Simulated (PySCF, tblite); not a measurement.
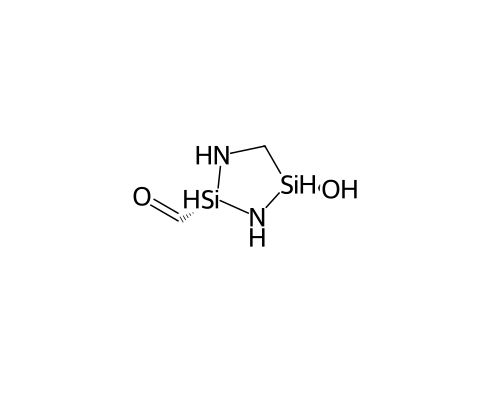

Question: Transcribe the drawing into SMILES.

Answer: O=C[Si@@H]1NC[Si@H](O)N1

Question: What is the molecular formula?

Answer: C2H8N2O2Si2.

Question: An optimisation with GFN2-xTB gave a structure of which point group?

Answer: C1.

The parts below concern this one geometry. Atoms keep their numbers from picture to picture. The computed structure is the end point of a GFN2-xTB optimisation. A GFN2-xTB frequency run at this geometry shows a minimum.

### Electronic properties

A GFN2-xTB frequency run at this geometry shows a minimum. Properties computed with PBE0/def2-SVPD, gas phase (PySCF 2.14.0). Excitations: vertical, linear response.

Question: What is the dipole moment?

Answer: 2.24 D.

Question: Give the mean static polarisability at this level.

Answer: 91.3 bohr³.

Question: Estimate the lowest vertical singlet excitation.

Answer: 3.03 eV.

Question: Estimate the LUMO energy (Kohn–Sham orbital).

Answer: −1.65 eV.

### Ring current

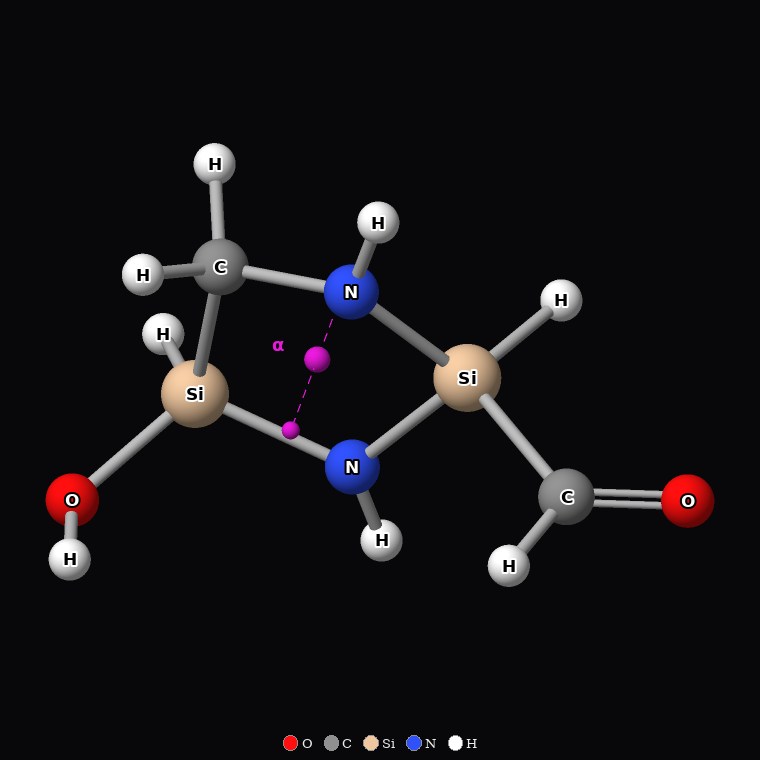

The small points mark where nucleus-independent chemical shifts (NICS) were computed: at the centre of each lettered ring and 1 Å above and below it. A GFN2-xTB frequency run at this geometry shows a minimum. Properties computed with GIAO PBE0/pcSseg-1 NMR shielding, non-relativistic, gas phase (PySCF 2.14.0).

Give NICS(0), NICS(1) and the out-of-plane component NICS(1)zz for each ring (means of the two sides).

```json
{"ring": "α", "members": "CN2Si2", "NICS(0)": "−5.9", "NICS(1)": "−2.5", "NICS(1)zz": "−1.8"}
```

Values in ppm.

Question: What do the values say about the ring currents?

Answer: Ring α: weak, as in a non-aromatic ring. NICS is one index among several.

### NMR shielding

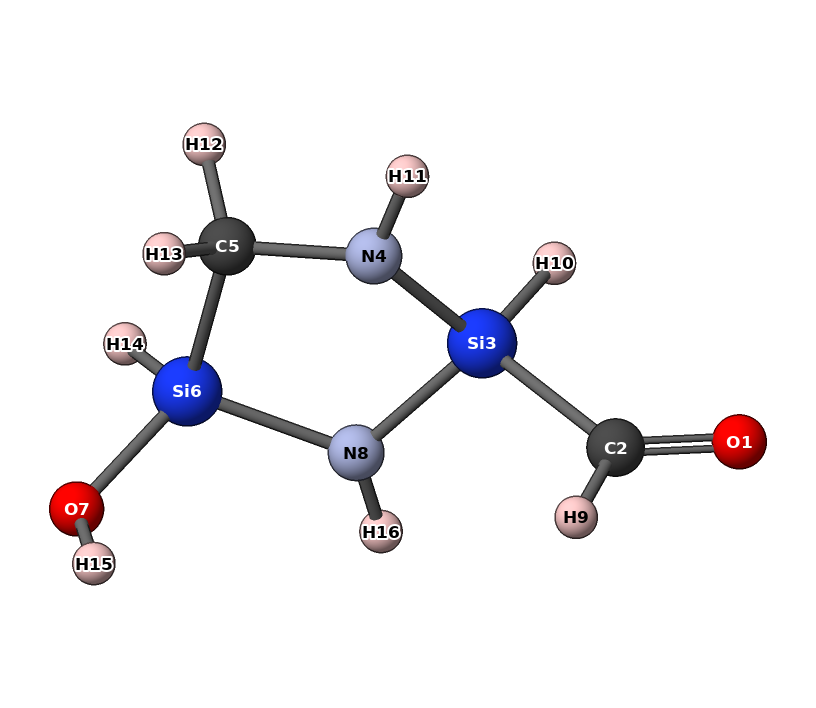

The questions are on isotropic NMR shieldings of the C atoms. A GFN2-xTB frequency run at this geometry shows a minimum. Method: GIAO PBE0/pcSseg-1 NMR shielding, non-relativistic, gas phase (PySCF 2.14.0).

Give the isotropic NMR shieldings of the C atoms atom by atom.

| atom | σ (ppm) |
| --- | --- |
| C2 | −63.3 |
| C5 | 154.4 |

The geometry is semi-empirical. Around Si such bond lengths and angles can be off by a tenth of an ångström or more and by several degrees, and values that hang on the shape move with them.

Wall times with 16 atoms in the input: PBE0/pcSseg-1 NMR shielding in PySCF, 44 s; TDDFT PBE0/def2-SVPD in PySCF, 63 s. They ran on one thread of Arm Neoverse V1. The hosts were shared with other jobs, which can slow a run.
